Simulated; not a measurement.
# ZrTlS2: one candidate structure

Aim: relax ZrTlS2 from this start, chalcopyrite type (I-42d, No. 122), and see where it ends.

Program: an electronic-structure code. Level of theory: DFT PBE, scalar-relativistic, plane waves, PAW. These are calculated values, not measurements.

## (1) The system as given

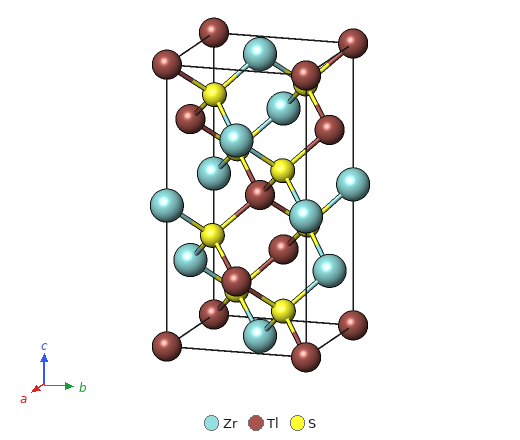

The starting structure, seen slightly off an axis (zirconium light teal, thallium brown, sulfur yellow). Atoms on the faces are drawn again on the opposite ones. The cell drawn here is the conventional one.

As a file:

```xyz
8
Lattice="-2.9075 2.9075 5.7295 2.9075 -2.9075 5.7295 2.9075 2.9075 -5.7295" Properties=species:S:1:pos:R:3 pbc="T T T"
Zr    0.0000    0.0000    5.7295
Zr    2.9075    0.0000    2.8648
Tl    0.0000    0.0000    0.0000
Tl    0.0000    2.9075    2.8648
S     1.4968    1.4538    1.4324
S     1.4538    4.3182   -1.4324
S     1.4107    1.4538    7.1619
S     1.4538   -1.4107    4.2972
```

## (2) Quick check of gap, pressure and forces

input.yaml

```yaml
crystal:
  lattice:
    - [-2.9075128298, 2.9075128298, 5.7295396806]
    - [2.9075128298, -2.9075128298, 5.7295396806]
    - [2.9075128298, 2.9075128298, -5.7295396806]
  atoms:
    - { symbol: Zr, position: [0.5, 0.5, 0.0] }
    - { symbol: Zr, position: [0.25, 0.75, 0.5] }
    - { symbol: Tl, position: [0.0, 0.0, 0.0] }
    - { symbol: Tl, position: [0.75, 0.25, 0.5] }
    - { symbol: S, position: [0.375, 0.3824, 0.5074] }
    - { symbol: S, position: [0.6176, 0.125, 0.9926] }
    - { symbol: S, position: [0.875, 0.8676, 0.4926] }
    - { symbol: S, position: [0.1324, 0.625, 0.0074] }
basis:
  ecutwfc: 420
kpoints:
  mp_grid: { grid: [4, 4, 4] }
hamiltonian:
  xc: pbe
scf:
  occupations: { method: gaussian, width: 0.1 }
  lower_state_search: "off"
output:
  forces: true
  stress: true
  eigenvalues: true
```

The run is started by

```console
dft run input.yaml --threads 1 --pin off --max-ram 2560MiB --backend cpu --events-out ev --progress --plain --runs-dir out
```

Standard output (excerpt; [...] marks lines left out):

```text
[...]
SCF converged after 7 iterations
Free energy (F): -34866.779332 eV
[...]
E sigma→0 (E₀):  -34866.755881 eV
Entropy (-TS):   -0.046902 eV (-5.863 meV/atom)
Fermi energy:    9.746284 eV
[...]
--- Forces (eV/Å), atoms counted from 1 ---
  atom   1  Zr     0.00000000     0.00000000     0.00000000
  atom   2  Zr     0.00000000    -0.00000000     0.00000000
  atom   3  Tl     0.00000000     0.00000000     0.00000000
  atom   4  Tl     0.00000000    -0.00000000     0.00000000
  atom   5  S      2.19776064     0.00000000     0.00000000
  atom   6  S      0.00000000    -2.19776064     0.00000000
  atom   7  S     -2.19776064     0.00000000     0.00000000
  atom   8  S     -0.00000000     2.19776064     0.00000000
[...]
--- Stress (GPa, compression-positive) ---
       13.133656       0.000000       0.000000
        0.000000      13.133656       0.000000
        0.000000       0.000000      10.981111
  P = ⅓ Tr σ = 12.4161 GPa (124.161 kbar)
--- Band table (eV; the first three rows and the last of 13) ---
[...]
```

Run time: 12 s. Hardware: 1 thread of Arm Neoverse V1, shared host; peak memory 0.43 GiB.

From the probe: pressure 12.4 GPa, largest force 2.20 eV/Å, gap on this mesh none (metal). With stress or forces this large, a rough relaxation on a coarse mesh goes ahead of the careful one.

(Continued in part 2 of 4.)
